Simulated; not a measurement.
F4GeH2

```xyz
7

Ge   -0.4109    0.0132   -0.0805
H     0.8796    0.0555    1.1214
F    -0.9398   -1.4635   -0.7276
F    -0.7953    1.4032   -0.9744
F    -1.4387    0.1817    1.2848
H     1.3963   -0.0431    0.2977
F     1.3088   -0.1469   -0.9216
```

A transition-state structure; geometry: PBE0-D4/def2-TZVP.

The calculation used RKS PBE0-D4/def2-TZVPP.

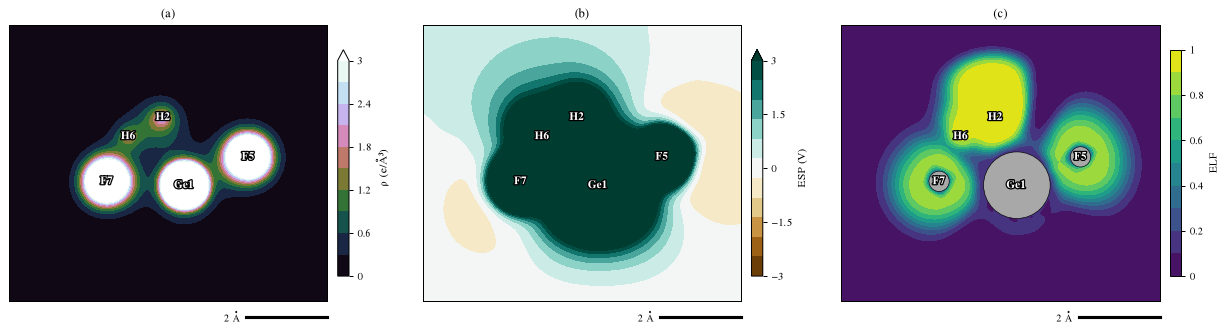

Figure 1. (a) electron density; (b) electrostatic potential; (c) electron localisation function on the plane of atoms H2, Ge1 and H6. Grey discs cover the atomic cores in the ELF map.

Interpret the plot.

Atoms in the plane: Ge, H and F. Ge–F (1.72 Å): ρ is about 1 e/Å³ halfway; the ELF peaks at about 0.80 in the valence shell of F, 0.5 Å from its nucleus, and is about 0.25 at the midpoint. Ge–H (1.76 Å): ρ is about 0.62 e/Å³ halfway; the ELF climbs to about 1 towards the hydrogen. Ge–F (1.92 Å): ρ is about 0.65 e/Å³ halfway; the ELF peaks at about 0.85 in the valence shell of F, 0.5 Å from its nucleus, and is about 0.25 at the midpoint. The ELF also peaks beside F7 and F5, away from the bonds: lone-pair regions. In this plane, outside the dense part of the molecule, the potential is most negative (−0.8 V) near F5.

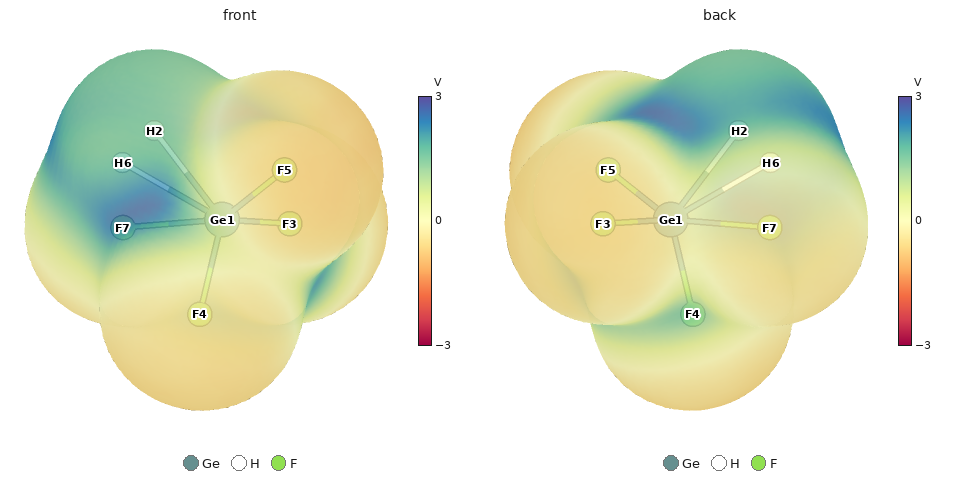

Figure 2. The molecular electrostatic potential painted on the density surface at 0.002 e/bohr³, seen from the front and from behind; red is negative and blue positive.

Where is the surface potential most negative and most positive?

The most negative region (about −0.7 V) lies over F5, the most positive (about +2.6 V) over Ge1.

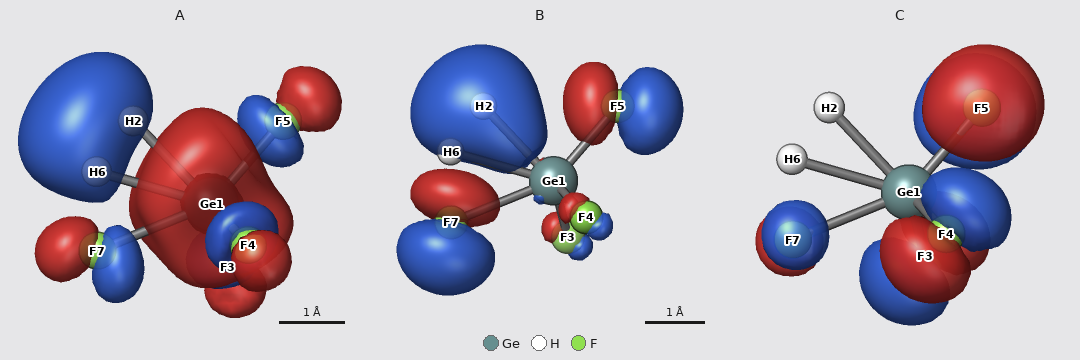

Figure 3. Three frontier orbitals at ±0.1 Å⁻³ᐟ² (blue and red are the two phases), in no order.

Order the three orbitals by energy and name them.

C is the HOMO−1 (−11.98 eV). Its weight (Hirshfeld) is mainly on F5 (about 50 %), F4 (about 20 %) and F3 (about 20 %); largely a combination of lone pairs on F5, F4 and F3. B is the HOMO (−10.87 eV). It lies mainly on F7 (about 35 %), H2 (about 25 %), F5 (about 20 %), Ge1 (about 10 %) and H6 (about 10 %). A is the LUMO (−2.00 eV). Its weight (Hirshfeld) is mainly on Ge1 (about 40 %), H6 (about 10 %), H2 (about 10 %), F5 (about 10 %), F7 (about 10 %), F3 (about 10 %) and F4 (about 10 %).

What is the HOMO–LUMO gap?

8.87 eV between the orbital energies.

A run of the PBE0-D4/def2-TZVPP calculation behind this (7 atoms in its input) took 1.9 s on 4 threads of Arm Neoverse V2. Launch command: `dft run in.yaml --threads 4 --pin off --events-out ev --progress --plain --max-ram 9574MiB`. The host was shared with other jobs. The program was a development build.
